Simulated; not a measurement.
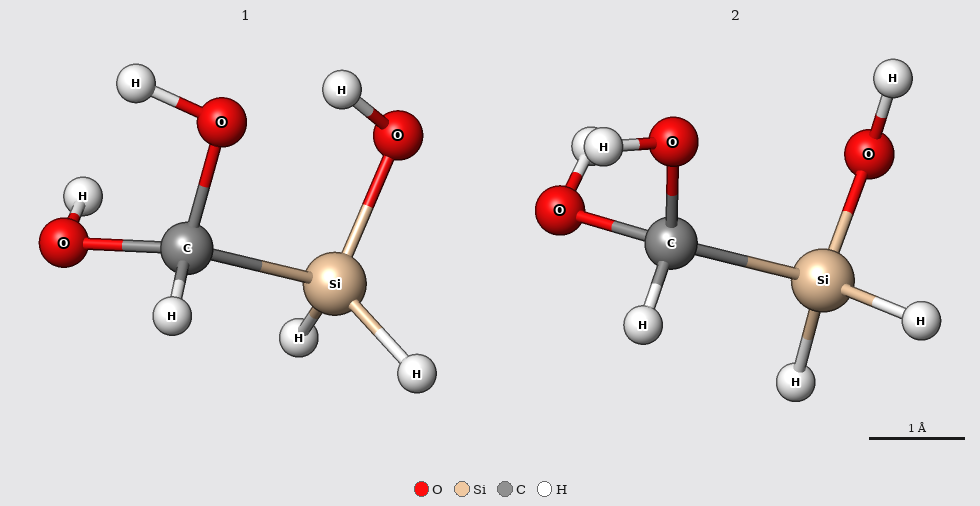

Two geometries of CH₆O₃Si, drawn at one scale. One is the start of a relaxation, the other its converged end. The picture is a ball-and-stick view, seen at a tilt.

The calculation used UKS PBE0/STO-3G. Set-up: collinear spin; force threshold 0.02 eV/Å; at most 40 steps.

**Which one is relaxed?**

Structure 1 is the relaxed one. The run prepares the start of a later molecular dynamics calculation, from a guessed geometry. Over 27 geometry steps the energy falls by 110.9 kJ/mol. The largest force component goes from 10 to 0.016 eV/Å. The forces were under the threshold at step 22 (counted from 0), but the run went on from there. The largest move after the best rigid fit is that of an H atom, 0.99 Å. Largest moves by element: H 0.99 Å, O 0.68 Å, C 0.09 Å, Si 0.07 Å. Some distances before and after: H–O 0.897 → 1.018 Å, C–H 1.054 → 1.115 Å, O–Si 1.649 → 1.707 Å, C–O 1.444 → 1.478 Å. Among the angles between lasting bonds that change: Si–C–O 118.9° → 99.9°, Si–O–H 112.9° → 97.8°, O–Si–C 110.2° → 101.3°. Among other motions, groups turn about O–Si by about 50°, C–Si by about 40°, C–O by about 35°.

Limits of the set-up: STO-3G is a minimal basis, so the numbers are rough.

The PBE0/STO-3G relaxation behind this (11 atoms in its input) needed 81 s of wall time on one thread of Intel Xeon Platinum 8375C (Ice Lake), with a peak memory of 0.17 GiB. Command: `dft run input.yaml --threads 1 --pin off --max-ram 2048MiB --backend cpu --events-out ev --progress --plain --runs-dir out`. The host was shared, so the time is rough. The program was a development build.
